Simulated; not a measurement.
# Ca on Ti(0001): change of the work function, part 2 of 6

Aim: the work function of Ti(0001) at several coverages of Ca (top site), and the dipole that each adsorbate carries.

Plane-wave DFT, PBE, built-in PAW (the session's first sound run).

So far: Set-up; The clean slab.

### Step 2. The clean slab (continued)

Running mean over 2.342 Å of the planar mean; the ramp of the sawtooth is left out. The electron's electrostatic potential energy less the Fermi level by z:

| z (Å) | electron's electrostatic potential energy less the Fermi level (eV) |
| --- | --- |
| 4 | 4.42 |
| 5 | 4.40 |
| 6 | 4.24 |
| 7 | 2.89 |
| 8 | -3.13 |
| 9 | -6.74 |
| 10 | -6.59 |
| 11 | -6.58 |
| 12 | -6.38 |
| 13 | -6.32 |
| 14 | -6.94 |
| 15 | -7.68 |
| 16 | -6.81 |
| 17 | -2.61 |
| 18 | 3.07 |
| 19 | 4.22 |
| 20 | 4.36 |
| 21 | 4.37 |

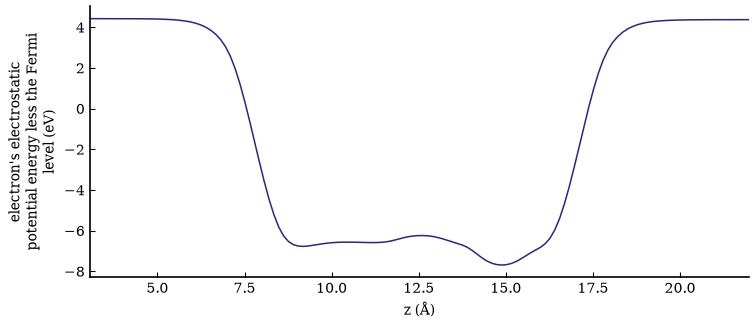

Electron's electrostatic potential energy less the Fermi level, plotted against z.

The relaxation took 3 steps and lowered the energy by 0.056 eV; the largest force on the free atoms ends at 0.012 eV/Å.

The work function of the upper face is 4.37 eV.

### Step 3. The covered slab, k-mesh 4×4×1, coverage 0.111 ML

System of this step: Ca/Ti(0001). The cell holds 37 atoms: 36 Ti and 1 Ca. Cell: a = 8.850 Å, b = 8.850 Å, c = 28.449 Å, α = 90.0°, β = 90.0°, γ = 60.0°. Vacuum lies along c.

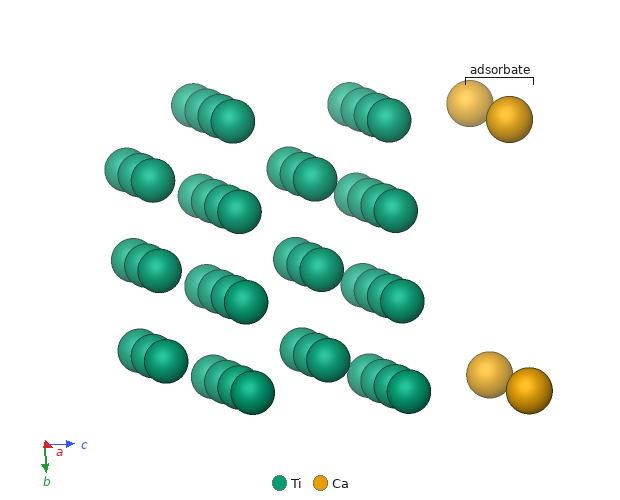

The cell of this step (titanium teal, calcium orange). Some periodic images of atoms are drawn too.

The clean slab as it ended is repeated in the plane and the adsorbate is set on one face; the cell's size fixes the coverage, and the k-mesh shrinks with it to keep the sampling density about even. Adsorbate and upper layers relax, since the dipole depends on the height.

Contents of input.yaml:

```yaml
crystal:
  lattice:
    - [8.8500000001, 0.0, 0.0]
    - [4.425, 7.6643248235, 0.0]
    - [0.0, 0.0, 28.4492788465]
  atoms:
    - { symbol: Ti, position: [0.2222222222, 0.2222222222, 0.3163524829] }
    - { symbol: Ti, position: [0.0, 0.0, 0.398684974] }
    - { symbol: Ti, position: [0.2222222222, 0.2222222222, 0.4834078222] }
    - { symbol: Ti, position: [0.0, 0.0, 0.5596373438] }
    - { symbol: Ti, position: [0.2222222222, 0.5555555556, 0.3163524829] }
    - { symbol: Ti, position: [0.0, 0.3333333333, 0.398684974] }
    - { symbol: Ti, position: [0.2222222222, 0.5555555556, 0.4834078222] }
    - { symbol: Ti, position: [0.0, 0.3333333333, 0.5596373438] }
    - { symbol: Ti, position: [0.2222222222, 0.8888888889, 0.3163524829] }
    - { symbol: Ti, position: [0.0, 0.6666666667, 0.398684974] }
    - { symbol: Ti, position: [0.2222222222, 0.8888888889, 0.4834078222] }
    - { symbol: Ti, position: [0.0, 0.6666666667, 0.5596373438] }
    - { symbol: Ti, position: [0.5555555556, 0.2222222222, 0.3163524829] }
    - { symbol: Ti, position: [0.3333333333, 0.0, 0.398684974] }
    - { symbol: Ti, position: [0.5555555556, 0.2222222222, 0.4834078222] }
    - { symbol: Ti, position: [0.3333333333, 0.0, 0.5596373438] }
    - { symbol: Ti, position: [0.5555555556, 0.5555555556, 0.3163524829] }
    - { symbol: Ti, position: [0.3333333333, 0.3333333333, 0.398684974] }
    - { symbol: Ti, position: [0.5555555556, 0.5555555556, 0.4834078222] }
    - { symbol: Ti, position: [0.3333333333, 0.3333333333, 0.5596373438] }
    - { symbol: Ti, position: [0.5555555556, 0.8888888889, 0.3163524829] }
    - { symbol: Ti, position: [0.3333333333, 0.6666666667, 0.398684974] }
    - { symbol: Ti, position: [0.5555555556, 0.8888888889, 0.4834078222] }
    - { symbol: Ti, position: [0.3333333333, 0.6666666667, 0.5596373438] }
    - { symbol: Ti, position: [0.8888888889, 0.2222222222, 0.3163524829] }
    - { symbol: Ti, position: [0.6666666667, 0.0, 0.398684974] }
    - { symbol: Ti, position: [0.8888888889, 0.2222222222, 0.4834078222] }
    - { symbol: Ti, position: [0.6666666667, 0.0, 0.5596373438] }
    - { symbol: Ti, position: [0.8888888889, 0.5555555556, 0.3163524829] }
    - { symbol: Ti, position: [0.6666666667, 0.3333333333, 0.398684974] }
    - { symbol: Ti, position: [0.8888888889, 0.5555555556, 0.4834078222] }
    - { symbol: Ti, position: [0.6666666667, 0.3333333333, 0.5596373438] }
    - { symbol: Ti, position: [0.8888888889, 0.8888888889, 0.3163524829] }
    - { symbol: Ti, position: [0.6666666667, 0.6666666667, 0.398684974] }
    - { symbol: Ti, position: [0.8888888889, 0.8888888889, 0.4834078222] }
    - { symbol: Ti, position: [0.6666666667, 0.6666666667, 0.5596373438] }
    - { symbol: Ca, position: [0.0, 0.0, 0.6836475171] }
kpoints:
  mp_grid: { grid: [4, 4, 1] }
hamiltonian:
  xc: pbe
scf:
  occupations: { method: fermi_dirac, width: 0.1 }
  convergence: { dr2_threshold: 1.0e-08 }
efield:
  axis: 3
  dipole_correction: true
  ramp_position: 0.97
  ramp_width: 0.06
relax:
  f_tol: 0.02
  max_steps: 60
  constraints:
    - { sites: [0, 1, 4, 5, 8, 9, 12, 13, 16, 17, 20, 21, 24, 25, 28, 29, 32, 33] }
output:
  bader: true
  write_potential: true
  write_density: true
  volumetric_format: npy
```

Run with:

```sh
> dft run input.yaml --threads 8 --pin off --max-ram 12288MiB --backend cpu --events-out ev --progress --plain --runs-dir out
```

Numbers of over 12 decimals in the logs are rounded to 6 here.

The program printed:

```text
[...]
Crystal: 37 atoms, lattice volume = 1929.694 Å³
Basis set: ecut = 420 eV, 37661 PW (Γ), exchange–correlation on 120×120×384 points (8 copies of the dense FFT grid, shifted against one another)
Bands: 266, of which v1, the nominal top of the filled ones, is band 221 counted from 1 (220 counted from 0)
Symmetry: 6 space group operations
[...]
k-points: 4 of 16 (time reversal used)
[...]
SCF iter   1: F=—  HF=-91788.785627 eV  |F-HF|=—  |Δ(HF+E_count)|=         —  Δρ=6.63e-3  dr2=1.51e1  ethr=1.77e-3  p=0.579 e·Å  D=5.43e-2 V/Å  ΔV_dip=-1.54 eV  dr2_dipole=6.39e0  V_vac-E_F(+/−)=2.57/4.11 eV  ⟨swp⟩=10.0  Hψ=5498  notcnv=0
[...]
SCF iter  11: F=-91788.652853 eV  HF=-91788.652853 eV  |F-HF|=2.58e-9  |Δ(HF+E_count)|=   1.17e-8  Δρ=3.25e-7  dr2=6.69e-9  ethr=2.26e-12  p=0.647 e·Å  D=6.07e-2 V/Å  ΔV_dip=-1.73 eV  dr2_dipole=1.12e-9  V_vac-E_F(+/−)=2.69/4.41 eV  ⟨swp⟩=10.2  Hψ=7193  notcnv=0
SCF 1 converged in 11 iterations: F = -91788.652853 eV  dr2 = 6.69e-9
[...]
relax step   1: F+E_penalty+E_count = -91788.65285322 eV  Δ(F+E_penalty+E_count) = +0.000e0 eV  max|allowed force component| = 1.364e0 eV/Å  Δτ_max = 0.0000 Å  (11 SCF iters, accepted)
[...]
SCF iter   1: F=—  HF=-91788.988511 eV  |F-HF|=—  |Δ(HF+E_count)|=         —  Δρ=2.83e-3  dr2=6.59e-1  ethr=1.26e-4  p=0.647 e·Å  D=6.07e-2 V/Å  ΔV_dip=-1.73 eV  dr2_dipole=2.48e-3  V_vac-E_F(+/−)=2.69/4.41 eV  ⟨swp⟩=2.0  Hψ=3312  notcnv=0
[...]
eigensolver tolerance schedule calibrated: the retry pair's looser diagonalisation under-reported the residual by θ = 0.15 (0.11/decade); ethr = c·dr2/N_el runs at the constant in force after the calibration composes with the one it found (an armed cap, an earlier calibration), c = 8.4e-2
[...]
SCF iter   2: F=—  HF=-91788.950754 eV  |F-HF|=—  |Δ(HF+E_count)|=   3.78e-2  Δρ=1.33e-3  dr2=1.04e-1  ethr=1.25e-4  p=0.692 e·Å  D=6.49e-2 V/Å  ΔV_dip=-1.85 eV  dr2_dipole=1.52e-3  V_vac-E_F(+/−)=2.57/4.42 eV  ⟨swp⟩=3.0  Hψ=1913  notcnv=0
[...]
SCF iter   9: F=-91788.946027 eV  HF=-91788.946027 eV  |F-HF|=1.80e-8  |Δ(HF+E_count)|=   4.80e-8  Δρ=4.72e-7  dr2=9.66e-9  ethr=1.90e-12  p=0.676 e·Å  D=6.34e-2 V/Å  ΔV_dip=-1.80 eV  dr2_dipole=1.04e-9  V_vac-E_F(+/−)=2.61/4.41 eV  ⟨swp⟩=15.8  Hψ=10562  notcnv=0
SCF 2 converged in 9 iterations: F = -91788.946027 eV  dr2 = 9.66e-9
[...]
relax step   2: F+E_penalty+E_count = -91788.94602654 eV  Δ(F+E_penalty+E_count) = -2.932e-1 eV  max|allowed force component| = 1.448e0 eV/Å  Δτ_max = 0.1946 Å  (9 SCF iters, accepted)
SCF iter   1: F=—  HF=-91789.279823 eV  |F-HF|=—  |Δ(HF+E_count)|=         —  Δρ=2.48e-3  dr2=1.04e0  ethr=1.05e-3  p=0.676 e·Å  D=6.34e-2 V/Å  ΔV_dip=-1.80 eV  dr2_dipole=1.86e-1  V_vac-E_F(+/−)=2.61/4.42 eV  ⟨swp⟩=6.8  Hψ=2044  notcnv=0
[...]
SCF iter  10: F=-91789.242050 eV  HF=-91789.242050 eV  |F-HF|=7.86e-10  |Δ(HF+E_count)|=   1.99e-9  Δρ=1.94e-7  dr2=1.33e-9  ethr=2.26e-12  p=0.691 e·Å  D=6.48e-2 V/Å  ΔV_dip=-1.84 eV  dr2_dipole=1.06e-10  V_vac-E_F(+/−)=2.57/4.41 eV  ⟨swp⟩=15.8  Hψ=10117  notcnv=0
SCF 3 converged in 10 iterations: F = -91789.242050 eV  dr2 = 1.33e-9
relax step   3: F+E_penalty+E_count = -91789.24205026 eV  Δ(F+E_penalty+E_count) = -2.960e-1 eV  max|allowed force component| = 1.275e0 eV/Å  Δτ_max = 0.1935 Å  (10 SCF iters, accepted)
[...]
relax step   4: F+E_penalty+E_count = -91789.47176572 eV  Δ(F+E_penalty+E_count) = -2.297e-1 eV  max|allowed force component| = 9.227e-1 eV/Å  Δτ_max = 0.1908 Å  (10 SCF iters, accepted)
[...]
relax step   5: F+E_penalty+E_count = -91789.64288368 eV  Δ(F+E_penalty+E_count) = -1.711e-1 eV  max|allowed force component| = 4.741e-1 eV/Å  Δτ_max = 0.1949 Å  (10 SCF iters, accepted)
[...]
relax step   6: F+E_penalty+E_count = -91789.72781162 eV  Δ(F+E_penalty+E_count) = -8.493e-2 eV  max|allowed force component| = 3.256e-1 eV/Å  Δτ_max = 0.1335 Å  (10 SCF iters, accepted)
[...]
relax step   7: F+E_penalty+E_count = -91789.74400142 eV  Δ(F+E_penalty+E_count) = -1.619e-2 eV  max|allowed force component| = 2.144e-1 eV/Å  Δτ_max = 0.1411 Å  (10 SCF iters, accepted)
[...]
relax step   8: F+E_penalty+E_count = -91789.74775488 eV  Δ(F+E_penalty+E_count) = -3.753e-3 eV  max|allowed force component| = 5.492e-2 eV/Å  Δτ_max = 0.0315 Å  (9 SCF iters, accepted)
[...]
relax step   9: F+E_penalty+E_count = -91789.74757864 eV  Δ(F+E_penalty+E_count) = +1.762e-4 eV  max|allowed force component| = 8.518e-2 eV/Å  Δτ_max = 0.0121 Å  (8 SCF iters, rejected (line search))
SCF iter   1: F=—  HF=-91789.747989 eV  |F-HF|=—  |Δ(HF+E_count)|=         —  Δρ=4.85e-4  dr2=2.17e-2  ethr=4.63e-5  p=0.604 e·Å  D=5.67e-2 V/Å  ΔV_dip=-1.61 eV  dr2_dipole=9.88e-5  V_vac-E_F(+/−)=2.80/4.42 eV  ⟨swp⟩=2.0  Hψ=1394  notcnv=0
[...]
SCF iter   8: F=-91789.748204 eV  HF=-91789.748204 eV  |F-HF|=8.56e-9  |Δ(HF+E_count)|=   3.85e-8  Δρ=3.44e-7  dr2=4.90e-9  ethr=2.26e-12  p=0.605 e·Å  D=5.67e-2 V/Å  ΔV_dip=-1.61 eV  dr2_dipole=8.87e-11  V_vac-E_F(+/−)=2.80/4.42 eV  ⟨swp⟩=11.5  Hψ=7460  notcnv=0
SCF 10 converged in 8 iterations: F = -91789.748204 eV  dr2 = 4.90e-9
relax step  10: F+E_penalty+E_count = -91789.74820439 eV  Δ(F+E_penalty+E_count) = -4.495e-4 eV  max|allowed force component| = 8.900e-3 eV/Å  Δτ_max = 0.0060 Å  (8 SCF iters, accepted)
NSCF: frozen V_eff on 4 k-points
[...]
SCF converged after 8 iterations
Free energy (F): -91789.748204 eV
[...]
Internal energy: -91787.548473 eV  (E = F + TS)
E sigma→0 (E₀):  -91788.648339 eV
Entropy (-TS):   -2.199732 eV (-59.452 meV/atom)
Fermi energy:    2.190721 eV
Dipole field:    D = 0.056721 V/Å  (p = 0.604884 e·Å, saw-weighted, corrected)
Work function:   Φ+ = 2.8022 eV   Φ− = 4.4159 eV
[...]
--- Forces (eV/Å), atoms counted from 1 ---
  atom   1  Ti     0.01193245     0.00688920     0.60867820
  atom   2  Ti    -0.00000000     0.00000000    -0.50215240
  atom   3  Ti    -0.00320380    -0.00184971    -0.00421463
  atom   4  Ti    -0.00000000     0.00000000    -0.00486742
  atom   5  Ti     0.00000000    -0.01377841     0.60867820
  atom   6  Ti     0.08291440     0.02553515    -0.65381576
  atom   7  Ti    -0.00000000     0.00369942    -0.00421463
  atom   8  Ti    -0.00031030    -0.00392056     0.00054792
  atom   9  Ti    -0.04055807     0.02341621     0.55694399
  atom  10  Ti     0.01934311    -0.08457355    -0.65381576
  atom  11  Ti    -0.00028749     0.00016598     0.00297499
  atom  12  Ti     0.00324016     0.00222900     0.00054792
  atom  13  Ti    -0.01193245     0.00688920     0.60867820
  atom  14  Ti     0.06357128     0.05903840    -0.65381576
  atom  15  Ti     0.00320380    -0.00184971    -0.00421463
  atom  16  Ti    -0.00355045     0.00169156     0.00054792
  atom  17  Ti     0.02693019     0.01554815     0.60925585
  atom  18  Ti    -0.00000000     0.00000000    -0.50370774
  atom  19  Ti    -0.00106480    -0.00061476     0.00048857
  atom  20  Ti    -0.00000000     0.00000000    -0.00890047
  atom  21  Ti     0.00000000    -0.03109631     0.60925585
  atom  22  Ti    -0.01934311    -0.08457355    -0.65381576
  atom  23  Ti    -0.00000000     0.00122952     0.00048857
  atom  24  Ti    -0.00324016     0.00222900     0.00054792
  atom  25  Ti     0.00000000    -0.04683242     0.55694399
  atom  26  Ti    -0.06357128     0.05903840    -0.65381576
  atom  27  Ti     0.00000000    -0.00033196     0.00297499
  atom  28  Ti     0.00355045     0.00169156     0.00054792
  atom  29  Ti    -0.02693019     0.01554815     0.60925585
  atom  30  Ti    -0.08291440     0.02553515    -0.65381576
  atom  31  Ti     0.00106480    -0.00061476     0.00048857
  atom  32  Ti     0.00031030    -0.00392056     0.00054792
  atom  33  Ti     0.04055807     0.02341621     0.55694399
  atom  34  Ti    -0.00000000     0.00000000    -0.38457221
  atom  35  Ti     0.00028749     0.00016598     0.00297499
  atom  36  Ti    -0.00000000     0.00000000     0.00057187
  atom  37  Ca     0.00000000    -0.00000000     0.00086819
  max |Σ_I F_I| component: 1.37e-5 eV/Å
--- Band table (eV) ---
  k-point 0: bands = [... 217 lower, 2.1757, 2.2140, 2.2351, 2.2387, 2.2387, 2.2540, 2.2540, 2.2806, ... 41 higher]
  k-point 1: bands = [... 217 lower, 2.0946, 2.1408, 2.1625, 2.1933, 2.2155, 2.2491, 2.2512, 2.3139, ... 41 higher]
  k-point 2: bands = [... 217 lower, 2.0588, 2.1302, 2.1920, 2.1986, 2.2044, 2.2371, 2.2836, 2.3039, ... 41 higher]
  k-point 3: bands = [... 217 lower, 2.0913, 2.1023, 2.1380, 2.1820, 2.2235, 2.2257, 2.2525, 2.2622, ... 41 higher]
--- Relaxed structure (10 steps of the walk, 9 accepted, 0 SCFs on fresh bases) ---
  F+E_penalty+E_count = -91789.74820439 eV   max|allowed force component| = 8.900e-3 eV/Å
  atoms:
    - { symbol: Ti, position: [0.222222, 0.222222, 0.3163524829] }
    - { symbol: Ti, position: [0, 0, 0.398684974] }
    - { symbol: Ti, position: [0.217999, 0.217999, 0.484124] }
    - { symbol: Ti, position: [-1.8341712896701653e-19, 6.845220404819309e-19, 0.549671] }
    - { symbol: Ti, position: [0.222222, 0.555556, 0.3163524829] }
    - { symbol: Ti, position: [0.0, 0.3333333333, 0.398684974] }
    - { symbol: Ti, position: [0.217999, 0.564002, 0.484124] }
    - { symbol: Ti, position: [-0.0024617, 0.326791, 0.562066] }
    - { symbol: Ti, position: [0.222222, 0.888889, 0.3163524829] }
    - { symbol: Ti, position: [0.0, 0.6666666667, 0.398684974] }
    - { symbol: Ti, position: [0.236253, 0.881873, 0.480316] }
    - { symbol: Ti, position: [-0.0024617, 0.675671, 0.562066] }
    - { symbol: Ti, position: [0.555556, 0.2222222222, 0.3163524829] }
    - { symbol: Ti, position: [0.333333, -1.6503315231684076e-17, 0.398684974] }
    - { symbol: Ti, position: [0.564002, 0.217999, 0.484124] }
    - { symbol: Ti, position: [0.326791, -0.0024617, 0.562066] }
    - { symbol: Ti, position: [0.555556, 0.555556, 0.3163524829] }
    - { symbol: Ti, position: [0.333333, 0.333333, 0.398684974] }
    - { symbol: Ti, position: [0.552295, 0.552295, 0.484395] }
    - { symbol: Ti, position: [0.333333, 0.333333, 0.558234] }
    - { symbol: Ti, position: [0.555556, 0.888889, 0.3163524829] }
    - { symbol: Ti, position: [0.333333, 0.6666666667, 0.398684974] }
    - { symbol: Ti, position: [0.552295, 0.895410, 0.484395] }
    - { symbol: Ti, position: [0.326791, 0.675671, 0.562066] }
    - { symbol: Ti, position: [0.8888888889, 0.222222, 0.3163524829] }
    - { symbol: Ti, position: [0.666667, -1.6503315231482128e-17, 0.398684974] }
    - { symbol: Ti, position: [0.881873, 0.236253, 0.480316] }
    - { symbol: Ti, position: [0.675671, -0.0024617, 0.562066] }
    - { symbol: Ti, position: [0.888889, 0.555556, 0.3163524829] }
    - { symbol: Ti, position: [0.6666666667, 0.3333333333, 0.398684974] }
    - { symbol: Ti, position: [0.895410, 0.552295, 0.484395] }
    - { symbol: Ti, position: [0.675671, 0.326791, 0.562066] }
    - { symbol: Ti, position: [0.888889, 0.888889, 0.3163524829] }
    - { symbol: Ti, position: [0.666667, 0.666667, 0.398684974] }
    - { symbol: Ti, position: [0.881873, 0.881873, 0.480316] }
    - { symbol: Ti, position: [0.666667, 0.666667, 0.560114] }
    - { symbol: Ca, position: [-6.602927283378352e-19, 2.464246006278632e-18, 0.647770] }
--- Bader charges: 37 sites ---
  site symbol  charge [e]  shift [e]
     0     Ti     -0.0583     0.0000
     1     Ti      0.1581     0.0000
     2     Ti      0.1645     0.0000
     3     Ti     -0.6899     0.0000
     4     Ti     -0.0583     0.0000
     5     Ti      0.0371     0.0000
     6     Ti      0.1645     0.0000
     7     Ti     -0.0763     0.0000
     8     Ti     -0.0602     0.0000
     9     Ti      0.0376     0.0000
    10     Ti      0.0433     0.0000
    11     Ti     -0.0763     0.0000
    12     Ti     -0.0583     0.0000
    13     Ti      0.0371     0.0000
    14     Ti      0.1645     0.0000
    15     Ti     -0.0763     0.0000
    16     Ti     -0.0556     0.0000
    17     Ti      0.0665     0.0000
    18     Ti     -0.0238     0.0000
    19     Ti     -0.1579     0.0000
    20     Ti     -0.0556     0.0000
    21     Ti      0.0366     0.0000
    22     Ti     -0.0237     0.0000
    23     Ti     -0.0762     0.0000
    24     Ti     -0.0602     0.0000
    25     Ti      0.0376     0.0000
    26     Ti      0.0432     0.0000
    27     Ti     -0.0763     0.0000
    28     Ti     -0.0556     0.0000
    29     Ti      0.0366     0.0000
    30     Ti     -0.0237     0.0000
    31     Ti     -0.0763     0.0000
    32     Ti     -0.0602     0.0000
    33     Ti      0.0680     0.0000
    34     Ti      0.0432     0.0000
    35     Ti     -0.2366     0.0000
    36     Ca      0.9972     0.0000
  estimated error of the sums over rays = 8.4e-4 e
```

Elapsed: 6.3 min, on 8 threads of Intel Xeon Platinum 8223CL at 3.00GHz (Skylake/Cascade Lake), shared host; peak memory 8.5 GiB.

(Part 2 of 6 ends here.)

[Logs are printed without paths, hosts, clocks, repeated set-up lines and the standing remarks that a program may print on its own settings, such as how far it seeks lower states.]

[Hosts, paths, dates, database ids (printed as entryN), source tags and the programs' standing remarks are cut or masked in the printed files.]

[Maps of the electrostatic potential energy from the program leave out the sawtooth potential of an applied field or a dipole correction, so their vacuum need not be flat; planar profiles and work functions include it.]
